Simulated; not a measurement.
# CH₄SZn: single-point calculation

- system: CH₄SZn, SMILES C[S][ZnH]
- method: RKS PBE-D4/def2-TZVP

Figures and captions count atoms from 1; the log counts them from 0 in places.

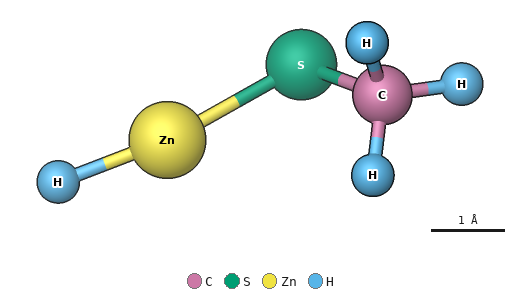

Figure 1. The structure (ball-and-stick view, seen at a tilt). Sticks mark near contacts. Bond lengths as drawn: C–H 1.15 to 1.16 Å, C–S 1.84 Å, H–Zn 1.60 Å and S–Zn 2.20 Å.

Input:
```yaml
crystal:
  periodic: [false, false, false]
  atoms:
    - { symbol: C, position_ang: [-0.917207, 0.599014, -0.281628] }
    - { symbol: S, position_ang: [-0.179468, 0.059628, 1.314687] }
    - { symbol: Zn, position_ang: [1.5721, -1.05601, 0.591888] }
    - { symbol: H, position_ang: [-0.876941, -0.248484, -1.068147] }
    - { symbol: H, position_ang: [-0.365914, 1.536577, -0.655732] }
    - { symbol: H, position_ang: [-2.028925, 0.854969, -0.064738] }
    - { symbol: H, position_ang: [2.898886, -1.957826, 0.578929] }
basis:
  gaussian: { orbitals: def2-TZVP }
hamiltonian:
  xc: pbe
  dispersion: d4
output:
  forces: true
```

Launch command:
```bash
dft run input.yaml --threads 1 --pin off --max-ram 2560MiB --backend cpu --events-out ev --progress --plain --runs-dir out
```

What the program printed:
```
Engine: dft, aarch64-unknown-linux-gnu
Functional definition: PBE
  parameter kappa = 0.804
  parameter beta = 0.06672455060314922
  exchange = pbe_x(kappa = kappa, mu = beta*pi^2/3)
  correlation = pbe_c(beta = beta)
1077 factors; their error is unknown
mean field evaluation 1: about -60334.6498 eV, gradient 8.0e1 eV
mean field evaluation 2: about -60294.6220 eV, gradient 1.8e2 eV
mean field evaluation 4: about -60344.1192 eV, gradient 1.7e1 eV
mean field evaluation 8: about -60344.8525 eV, gradient 6.3e-2 eV
mean field evaluation 16: about -60344.8317 eV, gradient 2.4e-5 eV
mean field -60344.83169794 eV, -2217.6316617034 hartree, gradient 2.4e-5 eV, S^2 0.000000; 0 other end points of the search recorded, 0 dependent functions left out
the calculation of the forces begins
reference -60344.83174198 eV, -2217.6316633216 hartree; 28, 28 occupied and 112, 112 virtual orbitals, 1077 factors
Total energy: -60344.95839452 eV, -2217.6363177165 hartree
Atom 0 at    -0.917207     0.599014    -0.281628 Å, force    -0.752694     0.324398    -0.960400 eV/Å
Atom 1 at    -0.179468     0.059628     1.314687 Å, force     0.202254    -0.168350    -0.313853 eV/Å
Atom 2 at     1.572100    -1.056010     0.591888 Å, force     0.525932    -0.375614     0.679797 eV/Å
Atom 3 at    -0.876941    -0.248484    -1.068147 Å, force    -0.158372     1.352646     1.017082 eV/Å
Atom 4 at    -0.365914     1.536577    -0.655732 Å, force    -0.865205    -1.233185     0.311692 eV/Å
Atom 5 at    -2.028925     0.854969    -0.064738 Å, force     1.652884    -0.327842    -0.445896 eV/Å
Atom 6 at     2.898886    -1.957826     0.578929 Å, force    -0.604800     0.427946    -0.288420 eV/Å
Dipole moment:    -0.024008     0.036870    -0.384611 e Å
```

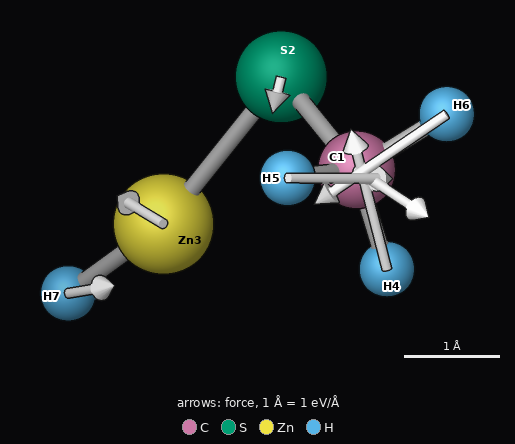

Figure 2. Forces on the atoms as white arrows (ball-and-stick view, seen at an oblique angle; atoms are numbered from 1 in the order of the input). The largest act on H6 (1.74 eV/Å); H4 (1.70 eV/Å); H5 (1.54 eV/Å); C1 (1.26 eV/Å), among others. The geometry is not a stationary point of this energy.

Summary:

| quantity | value |
| --- | --- |
| outcome | converged |
| total energy | −60344.9584 eV |
| mean-field energy | −60344.8317 eV |
| largest force (length of the vector) | 1.743 eV/Å |
| hardware | 1 thread of Arm Neoverse N1, 98 GiB of memory available, shared host |
| wall time | 6 s |
| peak memory | 0.16 GiB |
